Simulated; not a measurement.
# Run report: Rb, single-point calculation

System: Rb (1 atom in the cell).
Method: DFT, revPBE, dispersion d3bjatm, plane waves, PAW, no spin polarisation.

Figures and captions count atoms from 1; the log counts them from 0 in places.

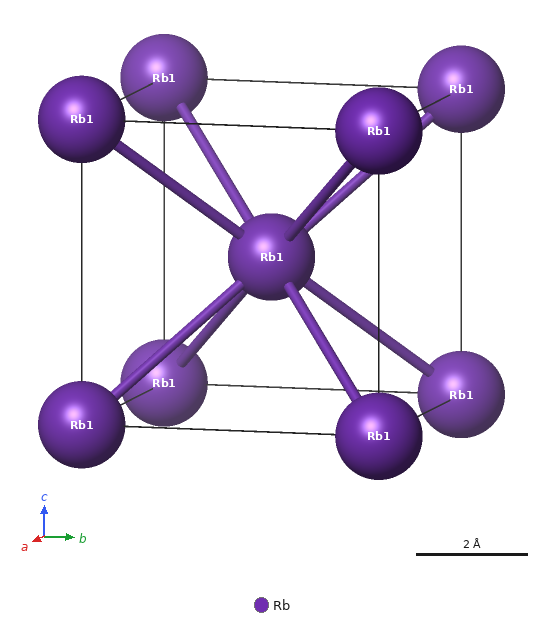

Figure 1. The structure (ball-and-stick view of the cell 2 times as large as that of the calculation, set on its symmetry axes, seen slightly off an axis; atoms are numbered from 1 in the order of the input). An atom can appear more than once, as a periodic image. Near neighbours in the periodic cell (some may lie outside the picture): Rb has 8 Rb at 4.84 Å.

**Input file**
```yaml
crystal:
  lattice:
    - [-2.7949995786, 2.7949995786, 2.7949995786]
    - [2.7949995786, -2.7949995786, 2.7949995786]
    - [2.7949995786, 2.7949995786, -2.7949995786]
  atoms:
    - { symbol: Rb, position: [0.0, 0.0, 0.0] }
basis:
  ecutwfc: 420
  ecutrho_ratio: 4
kpoints:
  mp_grid: { grid: [8, 8, 8], shift: [0.5, 0.5, 0.5] }
hamiltonian:
  xc: revpbe
  dispersion: d3bjatm
scf:
  occupations: { method: gaussian, width: 0.05 }
output:
  forces: true
  stress: true
```

Run as:
```bash
dft run input.yaml --threads 4 --pin off --max-ram 9216MiB --backend cpu --events-out ev --progress --plain --runs-dir out
```

**The program's output**
```
Engine: dft, aarch64-unknown-linux-gnu
Pseudopotentials: kind: paw
Pseudopotential: Rb, paw, valence charge 9, recommended cutoff 420 eV (normal), Rb.paw
Functional definition: revPBE
  parameter kappa = 1.245
  parameter beta = 0.06672455060314922
  exchange = pbe_x(kappa = kappa, mu = beta*pi^2/3)
  correlation = pbe_c(beta = beta)
Crystal: 1 atoms, lattice volume = 87.338 Å³
Basis set: ecut = 420 eV, 1721 PW (Γ), exchange–correlation on 72×72×72 points (8 copies of the dense FFT grid, shifted against one another)
Bands: 9, of which v1, the nominal top of the filled ones, is band 5 counted from 1 (4 counted from 0)
Symmetry: 48 space group operations
Space group: Im-3m (ITA 229), of the structure as read, at distance tolerance 4.4e-5 Å
k-points: 26 of 512
Non-local potential: Rb, projectors of the file, l = 0: 3, l = 1: 2, l = 2: 2
PAW form: soft (Blöchl's): semilocal exchange-correlation on the pseudo side does not see the compensation charge
PAW frozen core: Rb, regenerated for the run's functional, and the local potential with it (the file was generated under x = pbe(κ = 0.804, μ = 0.2195149727645171), c = pbe(β = 0.06672455060314922))
PAW one-centre angular grid: Rb, 110 points (default); XC on 64 Gauss nodes
Initial density: superposition of atomic densities (neutral atoms: chi_scale 0, normalization atom), corrected by the library's trained network
Initial wavefunctions: pseudopotential atomic-orbital guess
Functional: x = revpbe(κ = 1.245, μ = 0.2195149727645171), c = pbe(β = 0.06672455060314922)
SCF iter   1: F=—  HF=-3272.360928 eV  |F-HF|=—  |Δ(HF+E_count)|=         —  Δρ=7.98e-4  dr2=3.23e-4  ethr=1.77e-3  ⟨swp⟩=7.2  Hψ=1980  notcnv=0
preconditioner: auto → Kerker (q_TF=auto, 1.868 Å⁻¹)  [metal: Δε(μ)=0.045 eV  Ē_g=3.616 eV  σ=0.050 eV  W_gap=0.48  n_scr=12 (ndim 8)  ℏωp=4.0 eV  f_vac=0.000  D(μ)=1.04/eV (n_scr^D=0)]
SCF iter   2: F=—  HF=-3272.361699 eV  |F-HF|=—  |Δ(HF+E_count)|=   7.71e-4  Δρ=5.34e-4  dr2=1.50e-4  ethr=3.59e-6  ⟨swp⟩=2.4  Hψ=569  notcnv=0
SCF iter   3: F=—  HF=-3272.361845 eV  |F-HF|=—  |Δ(HF+E_count)|=   1.45e-4  Δρ=1.31e-4  dr2=5.15e-6  ethr=1.66e-6  ⟨swp⟩=2.5  Hψ=341  notcnv=0
SCF iter   4: F=—  HF=-3272.361847 eV  |F-HF|=—  |Δ(HF+E_count)|=   2.55e-6  Δρ=5.16e-5  dr2=1.43e-6  ethr=5.73e-8  ⟨swp⟩=1.5  Hψ=235  notcnv=0
SCF iter   5: F=—  HF=-3272.361850 eV  |F-HF|=—  |Δ(HF+E_count)|=   2.69e-6  Δρ=1.20e-5  dr2=1.91e-7  ethr=1.59e-8  ⟨swp⟩=2.5  Hψ=314  notcnv=0
SCF iter   6: F=-3272.361850 eV  HF=-3272.361850 eV  |F-HF|=1.73e-9  |Δ(HF+E_count)|=   1.65e-7  Δρ=6.66e-6  dr2=3.03e-8  ethr=1.11e-9  ⟨swp⟩=4.5  Hψ=701  notcnv=0
SCF 1 converged in 6 iterations: F = -3272.361850 eV  dr2 = 3.03e-8
  greatest PAW one-centre occupation: 0.975 electrons in one spin orbital (limit 2), on the Rb atom at site 0 (counted from 0), in its partial waves of l = 0
```

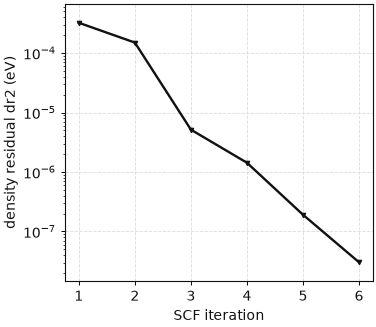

Figure 2. Convergence of the self-consistent field: density residual dr2 against the SCF iteration. The residual falls at every step.

```
SCF converged after 6 iterations
Free energy (F): -3272.361850 eV
Harris-Foulkes:  -3272.361850 eV  (|F-HF|=1.73e-9)
Internal energy: -3272.360529 eV  (E = F + TS)
E sigma→0 (E₀):  -3272.361189 eV
Entropy (-TS):   -0.001321 eV (-1.321 meV/atom)
Fermi energy:    2.255527 eV
--- Per-component energies (eV) ---
  E_band       = -116.676279
  E_kinetic    = 191.022785
  E_local      = -699.622824  (includes V_loc(G=0)·N_el)
  E_nonlocal   = 172.811855
  E_hartree    = 195.494492
  E_xc         = -129.874056
  E_vxc        = -135.469927  (∫ρ·V_xc dr)
  E_paw        = -2622.302731  (= ΣΔE_a)
  E_vpaw       = -36.408970  (= ΣTr[D̂ρ^β])
  E_aug_tail   = -0.000001  (compensation charges beyond the density's cutoff)
  E_ewald      = -379.668876
  E_disp       = -0.173855  (pairwise vdW)
  E_core_change = -0.047319  (= ΣΔE_core)
  E_smearing   = -0.001321  (= −TS)
  E_closure    = 0.000000  (closes the sum)
  Σ components = -3272.361850   (vs F -3272.361850, Δ=0.00e0)
--- Forces (eV/Å), atoms counted from 1 ---
  atom   1  Rb    -0.00000000    -0.00000000    -0.00000000
  max |Σ_I F_I| component: 3.54e-32 eV/Å
--- Stress (GPa, compression-positive) ---
        0.074637       0.000000       0.000000
       -0.000000       0.074637      -0.000000
        0.000000       0.000000       0.074637
  P = ⅓ Tr σ = 0.0746 GPa (0.746 kbar)
```

**Results in brief**

```tsv
quantity	value
outcome	converged
space group (tolerance 0.01 Å)	Im-3m (229)
electrons treated	9
free energy	−3272.3619 eV
Fermi energy	2.256 eV
pressure	0.07 GPa
largest force (length of the vector)	under 0.001 eV/Å
hardware	4 threads of Arm Neoverse V1, 24 GiB of memory available, shared host
wall time	0.58 s (CPU time 1.6 s)
peak memory	0.31 GiB
```

Settings chosen away from the usual ones: hamiltonian.dispersion = "d3bjatm", hamiltonian.xc = "revpbe", kpoints.mp_grid.shift = [0.5, 0.5, 0.5].
